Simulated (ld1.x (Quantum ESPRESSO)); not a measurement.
**A PAW potential for Cd, from input to tests**

Do these settings give a usable potential? It is generated, then checked for transferability, scattering, ghosts and hardness.

Program: ld1.x (Quantum ESPRESSO) 7.5. Reference atom: PBE, scalar-relativistic, spherical and spin-unpolarised. All values are calculated.

### 1 The atom and the settings

Typed settings, in words:

* element: cadmium (Cd, Z = 48)
* type: PAW
* frozen core: [Ar] 3d10
* valence charge: 20
* reference configuration: 4s2 4p6 4d10 5s2 5p0
* partial waves: 4s (bound): rcut 1.25, rcutus 1.35 bohr; 5s (bound): rcut 1.25, rcutus 1.35 bohr; 4p (bound): rcut 1.45, rcutus 1.95 bohr; 5p (bound, empty): rcut 1.45, rcutus 1.95 bohr; 4d (bound): rcut 1.55, rcutus 1.65 bohr; 4d channel at 3.45 Ry: rcut 1.55, rcutus 1.65 bohr
* local potential: all-electron potential smoothed inside 1.55 bohr (lloc = -1)
* core correction: Bessel-smoothed model core inside 1.00 bohr
* augmentation charge: PSQ, inside the norm-conserving radii

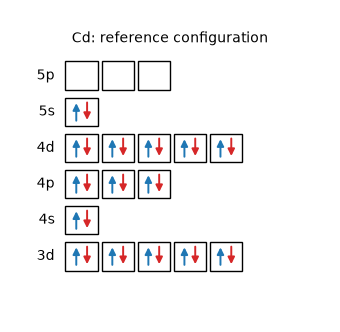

The outer shells as boxes. The arrows follow Hund's rule for the drawing; the calculation itself is spin-unpolarised.

An earlier all-electron run gives the scale for the radii.

All-electron outer shells of the reference configuration (PBE, scalar-relativistic, ld1.x):

| shell | level (eV) | outermost node (bohr) | outermost maximum (bohr) |
| --- | --- | --- | --- |
| 3p | -601.27 | 0.14 | 0.32 |
| 3d | -393.64 | – | 0.27 |
| 4s | -105.92 | 0.43 | 0.79 |
| 4p | -66.97 | 0.43 | 0.84 |
| 4d | -11.73 | 0.42 | 0.98 |
| 5s | -5.66 | 1.07 | 2.35 |
| 5p | -1.18 | 1.20 | 3.33 |

### 2 Generating the potential

File Cd.in:

```
 &input
   title='Cd', zed=48., rel=1, dft='PBE', iswitch=3,
   config='[Kr] 4d10 5s2 5p0',
   nld=3, rlderiv=2.15, eminld=-10.0, emaxld=5.0, deld=0.04
 /
 &inputp
   pseudotype=3, lpaw=.true., tm=.true., lloc=-1, rcloc=1.55,
   nlcc=.true., new_core_ps=.true., rcore=1.00,
   which_augfun='PSQ', rmatch_augfun_nc=.true.,
   file_pseudopw='Cd.UPF', file_wfcaegen='ae.wfc', file_wfcncgen='nc.wfc', file_beta='beta', file_chi='chi', file_wfcusgen='us.wfc'
 /
6
4S  1  0   2.00   0.00  1.25  1.35  0.0
5S  2  0   2.00   0.00  1.25  1.35  0.0
4P  2  1   6.00   0.00  1.45  1.95  0.0
5P  3  1   0.00   0.00  1.45  1.95  0.0
4D  3  2  10.00   0.00  1.55  1.65  0.0
4D  3  2   0.00   3.45  1.55  1.65  0.0
 &test
   configts(1)='4s2 4p6 4d10 5s2 5p0'
 /
```

Run with:

```console
$ ld1.x < Cd.in > Cd.out
```

What the program wrote to Cd.out (without the banner and most projector matrices):

```text
     Program LD1 v.7.5
     --------------------------- All-electron run ----------------------------

     Cd
     scalar relativistic calculation

     atomic number is 48.00
     dft =PBE   lsd =0 sic =0 latt =0  beta=0.20 tr2=1.0E-14
     Exchange-correlation= PBE
                           (   1   4   3   4   0   0   0)
     mesh =1239 r(mesh) =  99.86297 a.u. xmin = -7.00 dx = 0.01250
     1 Ry =  13.60569312 eV, c = 137.03599908

     n l     nl                  e(Ry)          e(Ha)          e(eV)
     1 0     1S 1( 2.00)     -1949.6083      -974.8042    -26525.7728
     2 0     2S 1( 2.00)      -289.4416      -144.7208     -3938.0529
     2 1     2P 1( 6.00)      -259.7080      -129.8540     -3533.5072
     3 0     3S 1( 2.00)       -53.9458       -26.9729      -733.9697
     3 1     3P 1( 6.00)       -44.1926       -22.0963      -601.2706
     4 0     4S 1( 2.00)        -7.7848        -3.8924      -105.9175
     4 1     4P 1( 6.00)        -4.9220        -2.4610       -66.9671
     3 2     3D 1(10.00)       -28.9318       -14.4659      -393.6377
     4 2     4D 1(10.00)        -0.8624        -0.4312       -11.7329
     5 0     5S 1( 2.00)        -0.4159        -0.2080        -5.6592
     5 1     5P 1( 0.00)        -0.0870        -0.0435        -1.1835

     final scf error:  7.0E-15 reached in  26 iterations

     Etot =  -11189.313619 Ry,   -5594.656809 Ha, -152238.367353 eV

     Ekin =   11643.488319 Ry,    5821.744159 Ha,  158417.728944 eV
     Encl =  -27054.241347 Ry,  -13527.120673 Ha, -368091.705440 eV
     Eh   =    4530.042769 Ry,    2265.021385 Ha,   61634.371750 eV
     Exc  =    -308.603360 Ry,    -154.301680 Ha,   -4198.762607 eV

     normalization and overlap integrals

     s(1S/1S) =  1.000000  <r> =   0.0304  <r2> =    0.0012  r(max) =   0.0196
     s(2S/2S) =  1.000000  <r> =   0.1317  <r2> =    0.0204  r(max) =   0.1112
     s(2P/2P) =  1.000000  <r> =   0.1149  <r2> =    0.0161  r(max) =   0.0888
     s(3S/3S) =  1.000000  <r> =   0.3583  <r2> =    0.1468  r(max) =   0.3259
     s(3P/3P) =  1.000000  <r> =   0.3571  <r2> =    0.1480  r(max) =   0.3178
     s(4S/4S) =  1.000000  <r> =   0.8791  <r2> =    0.8757  r(max) =   0.7916
     s(4P/4P) =  1.000000  <r> =   0.9602  <r2> =    1.0567  r(max) =   0.8427
     s(3D/3D) =  1.000000  <r> =   0.3347  <r2> =    0.1333  r(max) =   0.2668
     s(4D/4D) =  1.000000  <r> =   1.2895  <r2> =    2.0329  r(max) =   0.9790
     s(5S/5S) =  1.000000  <r> =   2.8995  <r2> =    9.7602  r(max) =   2.3486
     s(5P/5P) =  1.000000  <r> =   4.5624  <r2> =   25.1869  r(max) =   3.3328

     ------------------------ End of All-electron run ------------------------

     --------------------- Generating PAW atomic setup --------------------

      Generating local potential from pseudized AE potential:
      Matching radius rcloc =   1.5500

      Local pseudo, rcloc= 1.535 Estimated cut-off energy=    10.77 Ry

      Computing core charge for nlcc:

       r > 1.00 : true rho core
      Core charge pseudized with two Bessel functions
      Integrated core pseudo-charge :   1.39
      Wfc-us  4S rcutus= 1.355  Estimated cut-off energy=    29.66 Ry
      Wfc-us  5S rcutus= 1.355  Estimated cut-off energy=    58.91 Ry
      Wfc-us  4P rcutus= 1.972  Estimated cut-off energy=    22.95 Ry
      Wfc-us  5P rcutus= 1.972  Estimated cut-off energy=    17.42 Ry
      Wfc-us  4D rcutus= 1.655  Estimated cut-off energy=    42.72 Ry
      Wfc-us  4D rcutus= 1.655  Estimated cut-off energy=    77.50 Ry

     Required augmentation: PSQ   radius:    1.950000

     Q pseudized with Bessel functions
     Expected ecutrho=     204.0170 due to l1=  1   l2=  2

     Estimated PAW energy = -606.110070 Ryd

     The PAW screened D coefficients
     8.96360     3.47281     0.00000     0.00000     0.00000     0.00000
     3.47281     1.15534     0.00000     0.00000     0.00000     0.00000
     0.00000     0.00000    -3.46891    -0.38931     0.00000     0.00000
     0.00000     0.00000    -0.38931     0.05905     0.00000     0.00000
     0.00000     0.00000     0.00000     0.00000    -1.09009    -0.56716
     0.00000     0.00000     0.00000     0.00000    -0.56716    -3.94822

     The PAW descreened D coefficients (US)
    -1.45415    -1.03430     0.00000     0.00000     0.00000     0.00000
    -1.03430    -0.61234     0.00000     0.00000     0.00000     0.00000
     0.00000     0.00000     4.81932     1.27677     0.00000     0.00000
     0.00000     0.00000     1.27677     0.32906     0.00000     0.00000
     0.00000     0.00000     0.00000     0.00000     2.97331    -0.59956
     0.00000     0.00000     0.00000     0.00000    -0.59956   -12.06937

     ------------------- End of pseudopotential generation -------------------

     [... the all-electron block is printed once more ...]


     Computing logarithmic derivative in   2.13842
     Computing logarithmic derivative in   2.13842
     Computing the partial wave expansion
     R is outside the sphere for l=    0 j= 0.00
     R is outside the sphere for l=    0 j= 0.00
     R is outside the sphere for l=    1 j= 0.00
     R is outside the sphere for l=    1 j= 0.00
     R is outside the sphere for l=    2 j= 0.00
     R is outside the sphere for l=    2 j= 0.00

     ---------------------- Testing the pseudopotential ----------------------

     Cd
     scalar relativistic calculation

     atomic number is 48.00   valence charge is 20.00
     dft = SLA  PW   PBX  PBC   lsd =0 sic =0 latt =0  beta=0.20 tr2=1.0E-14
     mesh =1239 r(mesh) =  99.86297 xmin = -7.00 dx = 0.01250

     n l     nl             e AE (Ry)        e PS (Ry)    De AE-PS (Ry)
     1 0     4S   1( 2.00)       -7.78479       -7.78471       -0.00008
     2 1     4P   1( 6.00)       -4.92199       -4.92193       -0.00006
     3 2     4D   1(10.00)       -0.86235       -0.86232       -0.00004
     2 0     5S   1( 2.00)       -0.41595       -0.41594       -0.00001
     3 1     5P   1( 0.00)       -0.08698       -0.08698       -0.00000

     eps = 7.8E-15  iter =  6

     Etot =  -11189.313619 Ry,   -5594.656809 Ha, -152238.367353 eV
     Etotps =  -606.110082 Ry,    -303.055041 Ha,   -8246.547773 eV

     Ekin =     444.569554 Ry,     222.284777 Ha,    6048.676920 eV
     Encl =   -1033.320986 Ry,    -516.660493 Ha,  -14059.048239 eV
     Ehrt =     291.245433 Ry,     145.622717 Ha,    3962.595986 eV
     Ecxc =    -308.604082 Ry,    -154.302041 Ha,   -4198.772440 eV
     (Ecc =      -2.198607 Ry,      -1.099304 Ha,     -29.913576 eV)

     ---------------------- End of pseudopotential test ----------------------
```

It took 2.2 s on 1 thread of Neoverse-V1, shared host. This counts the later configuration tests of the new file too.

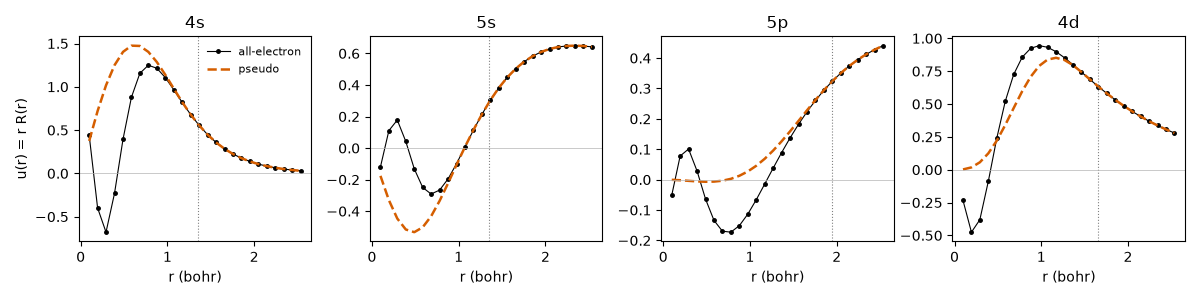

Bound waves of the atom and their pseudo partners (4s, 5s, 5p, 4d), with the matching radii dotted. The curves join 26 sampled radii, too few to resolve the innermost nodes.

### 3 Configuration tests

File Cd.test.in:

```
 &input
   title='Cd', zed=48., rel=1, dft='PBE', iswitch=2,
   config='[Kr] 4d10 5s2 5p0'
 /
 &test
   file_pseudo='Cd.UPF', nconf=8,
   configts(1)='4s2 4p6 4d10 5s2 5p0',
   configts(2)='4s2 4p6 4d10 5s1 5p0',
   configts(3)='4s2 4p6 4d10 5s0 5p0',
   configts(4)='4s2 4p6 4d9 5s0 5p0',
   configts(5)='4s2 4p6 4d10 5s1 5p1',
   configts(6)='4s2 4p6 4d10 5s0 5p2',
   configts(7)='4s2 4p6 4d10 5s1.5 5p0',
   configts(8)='4s1 4p6 4d10 5s2 5p0'
 /
```

Run with:

```console
$ ld1.x < Cd.test.in > Cd.test.out
```

Cd.test.out, the pseudopotential blocks, each with the warnings that came before it:

```text
     ---------------------- Testing the pseudopotential ----------------------

     Cd
     scalar relativistic calculation

     atomic number is 48.00   valence charge is 20.00
     dft =SLA  PW   PBX  PBC   lsd =0 sic =0 latt =0  beta=0.20 tr2=1.0E-14
     mesh =1239 r(mesh) =  99.86297 xmin = -7.00 dx = 0.01250

     n l     nl             e AE (Ry)        e PS (Ry)    De AE-PS (Ry)
     1 0     4S   1( 2.00)       -7.78479       -7.78471       -0.00008
     2 1     4P   1( 6.00)       -4.92199       -4.92193       -0.00006
     3 2     4D   1(10.00)       -0.86235       -0.86232       -0.00004
     2 0     5S   1( 2.00)       -0.41595       -0.41594       -0.00001
     3 1     5P   1( 0.00)       -0.08698       -0.08698       -0.00000

     eps = 7.8E-15  iter =  6

     Etot =  -11189.313619 Ry,   -5594.656809 Ha, -152238.367353 eV
     Etotps =  -606.110082 Ry,    -303.055041 Ha,   -8246.547773 eV

     Ekin =     444.569554 Ry,     222.284777 Ha,    6048.676921 eV
     Encl =   -1033.320986 Ry,    -516.660493 Ha,  -14059.048240 eV
     Ehrt =     291.245433 Ry,     145.622717 Ha,    3962.595986 eV
     Ecxc =    -308.604082 Ry,    -154.302041 Ha,   -4198.772440 eV
     (Ecc =      -2.198607 Ry,      -1.099304 Ha,     -29.913576 eV)

     ---------------------- End of pseudopotential test ----------------------

     ---------------------- Testing the pseudopotential ----------------------

     Cd
     [...]
     n l     nl             e AE (Ry)        e PS (Ry)    De AE-PS (Ry)
     1 0     4S   1( 2.00)       -8.43427       -8.43401       -0.00025
     2 1     4P   1( 6.00)       -5.57265       -5.57243       -0.00022
     3 2     4D   1(10.00)       -1.50745       -1.50734       -0.00012
     2 0     5S   1( 1.00)       -0.95974       -0.95974       -0.00000
     3 1     5P   1( 0.00)       -0.54202       -0.54206        0.00004

     eps = 3.3E-15  iter = 15

     Etot =  -11188.632128 Ry,   -5594.316064 Ha, -152229.095197 eV
     Etotps =  -605.428476 Ry,    -302.714238 Ha,   -8237.274046 eV
     dEtot_ae =       0.681491 Ry
     dEtot_ps =       0.681606 Ry,   Delta E=      -0.000115 Ry

     [...]
     ---------------------- End of pseudopotential test ----------------------

     ---------------------- Testing the pseudopotential ----------------------

     Cd
     [...]
     n l     nl             e AE (Ry)        e PS (Ry)    De AE-PS (Ry)
     1 0     4S   1( 2.00)       -9.17447       -9.17392       -0.00055
     2 1     4P   1( 6.00)       -6.31349       -6.31299       -0.00050
     3 2     4D   1(10.00)       -2.23756       -2.23726       -0.00030
     2 0     5S   1( 0.00)       -1.56658       -1.56656       -0.00002
     3 1     5P   1( 0.00)       -1.07267       -1.07294        0.00026

     eps = 5.9E-15  iter = 10

     Etot =  -11187.373385 Ry,   -5593.686692 Ha, -152211.969123 eV
     Etotps =  -604.169532 Ry,    -302.084766 Ha,   -8220.145246 eV
     dEtot_ae =       1.940234 Ry
     dEtot_ps =       1.940550 Ry,   Delta E=      -0.000316 Ry

     [...]
     ---------------------- End of pseudopotential test ----------------------

     ---------------------- Testing the pseudopotential ----------------------

     Cd
     [...]
     n l     nl             e AE (Ry)        e PS (Ry)    De AE-PS (Ry)
     1 0     4S   1( 2.00)      -10.39555      -10.39560        0.00005
     2 1     4P   1( 6.00)       -7.51668       -7.51659       -0.00009
     3 2     4D   1( 9.00)       -3.36791       -3.36767       -0.00024
     2 0     5S   1( 0.00)       -2.37125       -2.37090       -0.00034
     3 1     5P   1( 0.00)       -1.77919       -1.78127        0.00209

     eps = 4.6E-15  iter = 14

     Etot =  -11184.579779 Ry,   -5592.289889 Ha, -152173.960183 eV
     Etotps =  -601.375924 Ry,    -300.687962 Ha,   -8182.136279 eV
     dEtot_ae =       4.733840 Ry
     dEtot_ps =       4.734158 Ry,   Delta E=      -0.000318 Ry

     [...]
     ---------------------- End of pseudopotential test ----------------------

     ---------------------- Testing the pseudopotential ----------------------

     Cd
     [...]
     n l     nl             e AE (Ry)        e PS (Ry)    De AE-PS (Ry)
     1 0     4S   1( 2.00)       -7.93034       -7.93006       -0.00028
     2 1     4P   1( 6.00)       -5.06808       -5.06783       -0.00025
     3 2     4D   1(10.00)       -1.00419       -1.00404       -0.00016
     2 0     5S   1( 1.00)       -0.50918       -0.50916       -0.00002
     3 1     5P   1( 1.00)       -0.15257       -0.15256       -0.00001

     eps = 3.0E-15  iter = 12

     Etot =  -11188.970706 Ry,   -5594.485353 Ha, -152233.701793 eV
     Etotps =  -605.767132 Ry,    -302.883566 Ha,   -8241.881695 eV
     dEtot_ae =       0.342912 Ry
     dEtot_ps =       0.342950 Ry,   Delta E=      -0.000038 Ry

     [...]
     ---------------------- End of pseudopotential test ----------------------

     ---------------------- Testing the pseudopotential ----------------------

     Cd
     [...]
     n l     nl             e AE (Ry)        e PS (Ry)    De AE-PS (Ry)
     1 0     4S   1( 2.00)       -8.05360       -8.05292       -0.00068
     2 1     4P   1( 6.00)       -5.19170       -5.19107       -0.00062
     3 2     4D   1(10.00)       -1.12300       -1.12257       -0.00043
     2 0     5S   1( 0.00)       -0.58278       -0.58269       -0.00009
     3 1     5P   1( 2.00)       -0.20444       -0.20441       -0.00004

     eps = 5.2E-15  iter = 12

     Etot =  -11188.602876 Ry,   -5594.301438 Ha, -152228.697212 eV
     Etotps =  -605.399290 Ry,    -302.699645 Ha,   -8236.876955 eV
     dEtot_ae =       0.710742 Ry
     dEtot_ps =       0.710792 Ry,   Delta E=      -0.000050 Ry

     [...]
     ---------------------- End of pseudopotential test ----------------------

     ---------------------- Testing the pseudopotential ----------------------

     Cd
     [...]
     n l     nl             e AE (Ry)        e PS (Ry)    De AE-PS (Ry)
     1 0     4S   1( 2.00)       -8.09653       -8.09637       -0.00015
     2 1     4P   1( 6.00)       -5.23434       -5.23422       -0.00013
     3 2     4D   1(10.00)       -1.17254       -1.17247       -0.00007
     2 0     5S   1( 1.50)       -0.67852       -0.67852       -0.00000
     3 1     5P   1( 0.00)       -0.30181       -0.30181        0.00000

     eps = 3.1E-15  iter =  9

     Etot =  -11189.040914 Ry,   -5594.520457 Ha, -152234.657016 eV
     Etotps =  -605.837331 Ry,    -302.918666 Ha,   -8242.836810 eV
     dEtot_ae =       0.272705 Ry
     dEtot_ps =       0.272751 Ry,   Delta E=      -0.000046 Ry

     [...]
     ---------------------- End of pseudopotential test ----------------------

     Warning: n=2, l=1 expected 0 nodes, found 1
     ---------------------- Testing the pseudopotential ----------------------

     Cd
     [...]
     n l     nl             e AE (Ry)        e PS (Ry)    De AE-PS (Ry)
     1 0     4S   1( 1.00)       -8.93813       -8.94098        0.00285
     2 1     4P   1( 6.00)       -6.04628       -6.04833        0.00205
     3 2     4D   1(10.00)       -1.88772       -1.88858        0.00087
     2 0     5S   1( 2.00)       -1.08021       -1.08002       -0.00020
     3 1     5P   1( 0.00)       -0.61603       -0.61653        0.00050

     eps = 9.8E-15  iter = 17

     Etot =  -11180.970336 Ry,   -5590.485168 Ha, -152124.851203 eV
     Etotps =  -597.762440 Ry,    -298.881220 Ha,   -8132.972316 eV
     dEtot_ae =       8.343283 Ry
     dEtot_ps =       8.347642 Ry,   Delta E=      -0.004359 Ry

     [...]
     ---------------------- End of pseudopotential test ----------------------
```

Excitation and ionisation energies from 4s2 4p6 4d10 5s2 5p0, with the error of the potential. A star marks tests that logged a warning.

| valence configuration | charge | ΔE all-electron (eV) | error AE − PS (meV) |
| --- | --- | --- | --- |
| 4s2 4p6 4d10 5s1 5p0 | +1 | 9.272 | -1.6 |
| 4s2 4p6 4d10 5s0 5p0 | +2 | 26.398 | -4.3 |
| 4s2 4p6 4d9 5s0 5p0 | +3 | 64.407 | -4.3 |
| 4s2 4p6 4d10 5s1 5p1 | 0 | 4.666 | -0.5 |
| 4s2 4p6 4d10 5s0 5p2 | 0 | 9.670 | -0.7 |
| 4s2 4p6 4d10 5s1.5 5p0 | +0.5 | 3.710 | -0.6 |
| 4s1 4p6 4d10 5s2 5p0 * | +1 | 113.516 | -59 |

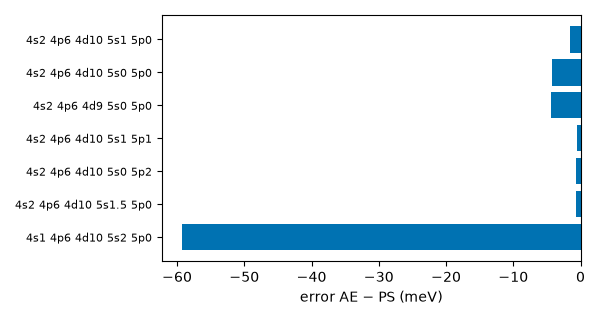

Error of the potential in each test configuration.

### 4 Scattering by logarithmic derivatives

Taken from the files of the generation run. The phase is arctan(r·u′/u) with u = r·R, unwrapped, with energies in Ry. A pole is an energy at which the radial function vanishes at the test radius. The pseudo phase is shifted by a multiple of π to meet the all-electron one at the reference energy. Levels narrower than the energy grid can be missing from the poles. Left out: s, where the overlap operator is not positive , so their phases aren't trusted. The last column is the largest difference on the grid between −1 and +1 Ry.

| channel | radius (bohr) | reference (Ry) | poles AE | poles PS | window around the reference with phases within 0.05 rad (Ry) | largest difference near zero (rad) |
| --- | --- | --- | --- | --- | --- | --- |
| p | 2.14 | -0.09 | -4.82 | -4.82, 4.73 | below 4.6 | 0.009 |
| d | 2.14 | -0.86 | -0.39 | -0.39 | the whole range | 0.001 |

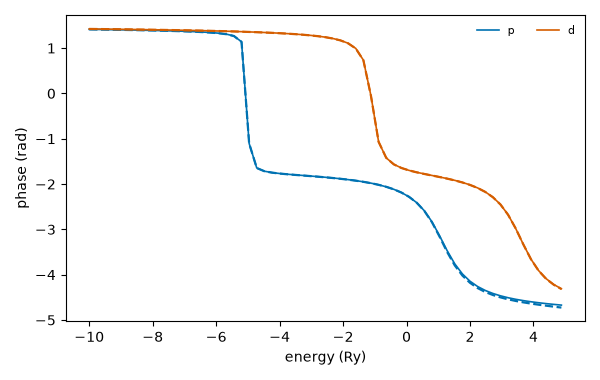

Phases by channel: all-electron solid, pseudo dashed.

### 5 Cutoff and ghost test in a Bessel basis

A separate test, outside the generator: the pseudo-atom's Hamiltonian at the reference potential is diagonalised in spherical Bessel functions j_l(qr) that vanish at 20 bohr, with q² up to the cutoff.

No cutoffs are read. The overlap operator is not positive in s (lowest eigenvalue -0.084), so the test is not defined there. The ghost test is not conclusive.

### 6 Results

| quantity | value |
| --- | --- |
| cutoffs | not determined |
| bound ghosts | not determined |
| largest test error (AE − PS) | -59 meV, for 4s1 4p6 4d10 5s2 5p0 (this test logged a warning) |
| largest phase difference near zero energy, channels read | 0.009 rad |
| lowest eigenvalue of the overlap (Bessel basis) | -0.084 (s) |
| density cutoff estimated by the generator | 204 Ry |

The overlap operator is not positive definite in s, so a plane-wave run would break down once the basis is large enough. By total energies transferability is fair: the largest error is 59 meV on 113.5 eV, for 4s1 4p6 4d10 5s2 5p0. That test lies far up in energy; among those under 40 eV, nearer to bonding, the largest error is 4.3 meV. No cutoffs are read. Ghosts could not be judged. Near zero energy the phases of the channels with partial waves that could be evaluated agree within 0.009 rad. These are tests on the free atom; a crystal test is still owed.
